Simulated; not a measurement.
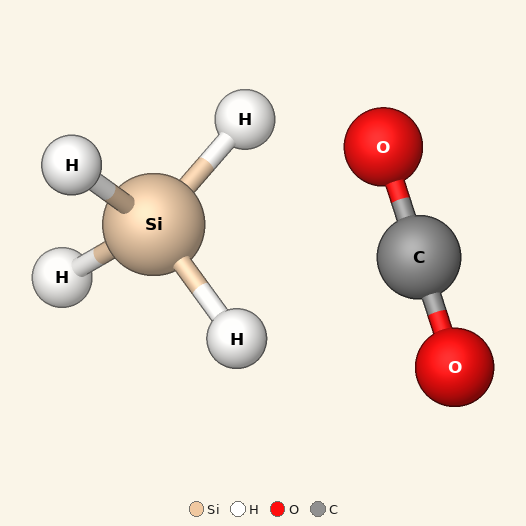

Computed geometry: PBE0-D4/def2-TZVP optimisation. Properties computed with CCSD(T)/CBS estimate, frozen core: MP2 correlation extrapolated from def2-TZVPP and def2-QZVPP, CCSD(T) minus MP2 from the smaller set.

Computed properties:

The species is CH₄O₂Si.
- T1 diagnostic: 0.016
